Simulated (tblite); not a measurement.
C5H11FSeSi2: frequency calculation

- system: C5H11FSeSi2
- method: GFN2-xTB harmonic vibrations, gas phase (tblite 0.8.0)

It belongs to a series of runs on one base structure; here: H on C replaced by allyl.

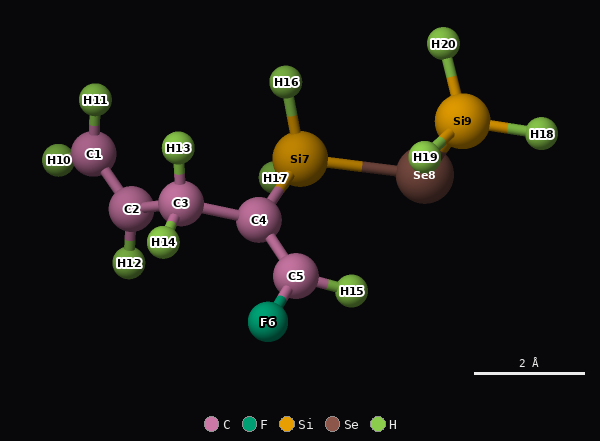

**Figure 1.** The structure as given in the input (ball-and-stick view, seen at a tilt; atoms are numbered from 1 in the order of the input). Bond lengths as drawn: C–C 1.32 to 1.50 Å, C–F 1.35 Å, C–H 1.08 to 1.09 Å, C–Si 1.88 Å, H–Si 1.45 to 1.46 Å and Se–Si 2.29 Å.

### Results in brief

```tsv
quantity	value
outcome	converged
total energy	−753.2022 eV
zero-point energy	84.9770 kcal/mol
hardware	1 CPU thread, shared host
wall time	0.99 s
peak memory	0.18 GiB
```

### Input
```
{"job": {"kind": "ir", "xc": "GFN2-xTB", "basis": "xTB"}, "charge": 0, "multiplicity": 1}
C     -2.960347     1.066438     1.562655
C     -2.531860     0.561615     0.421639
C     -1.640119    -0.635274     0.307776
C     -0.331483    -0.242586    -0.322192
C      0.076607    -0.747015    -1.476469
F     -0.623563    -1.667651    -2.164870
Si     0.675452     1.072002     0.574523
Se     2.812132     1.144658    -0.243878
Si     3.699042    -0.814491     0.539638
H     -3.602807     1.929253     1.599332
H     -2.696717     0.628708     2.511693
H     -2.809649     1.016205    -0.520027
H     -1.452595    -1.047806     1.301741
H     -2.129015    -1.398943    -0.302964
H      0.997469    -0.492427    -1.983272
H      0.750676     0.738464     1.998357
H      0.160539     2.418024     0.352079
H      5.040837    -0.848334    -0.020818
H      2.863218    -1.914756     0.067050
H      3.697033    -0.755405     1.997929
```

The first line tells a small driver script what to run in tblite; the rest is the geometry in Å.

Run as:
```bash
OMP_NUM_THREADS=1 python <driver script> task.json out
```

### The program's output
```
mode    cm-1     km/mol
  1      18.8      0.79
  2      27.5      2.32
  3      38.5      0.42
  4      52.4      0.11
  5      60.8      0.11
  6      80.5      2.89
  7      99.5      1.19
  8     149.4      0.24
  9     201.0      2.37
 10     215.2      0.60
 11     279.3      5.39
 12     353.0     45.03
 13     364.1     30.86
 14     419.4      4.01
 15     434.4     26.03
 16     448.5     22.66
 17     501.7     55.03
 18     515.2     33.46
 19     531.7     15.24
 20     593.2      6.00
 21     644.7      4.38
 22     679.6    435.14
 23     738.6     79.49
 24     743.8    624.81
 25     747.5    192.52
 26     765.1     96.04
 27     772.6    269.95
 28     807.0      7.82
 29     895.5      9.56
 30     911.3      4.03
 31     978.3      5.00
 32    1020.3     16.24
 33    1049.5     39.83
 34    1095.3    149.21
 35    1149.3     25.41
 36    1204.8      4.25
 37    1269.0      1.04
 38    1280.1      4.34
 39    1301.8      6.73
 40    1414.1      1.59
 41    1461.1      4.50
 42    1676.9    129.08
 43    1717.8     24.22
 44    2240.7    168.97
 45    2282.3    211.41
 46    2290.4    187.11
 47    2298.6    250.15
 48    2338.8    187.97
 49    2963.5     20.82
 50    2970.5     19.50
 51    3058.5     27.71
 52    3062.6     24.95
 53    3099.4     20.55
 54    3129.0     42.57
```

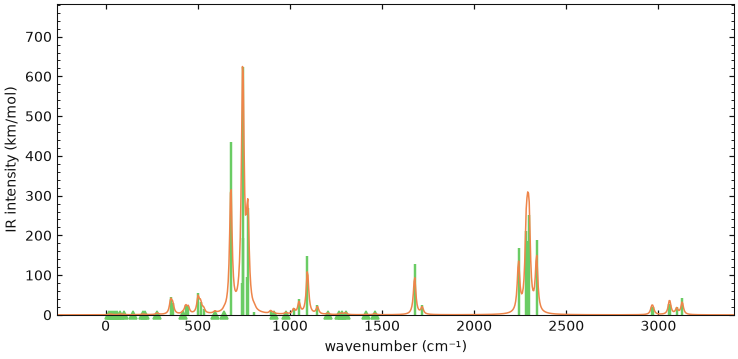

**Figure 2.** Harmonic infrared spectrum, unscaled: sticks (degenerate modes added up, dark ones marked on the axis) with a Lorentzian envelope of 16 cm⁻¹ full width, scaled to the tallest stick. 54 modes from 19 to 3129 cm⁻¹, none imaginary. The strongest line is at 744 cm⁻¹ (625 km/mol).

Hardware used: one thread of Arm Neoverse V2. The machine was shared with other jobs.
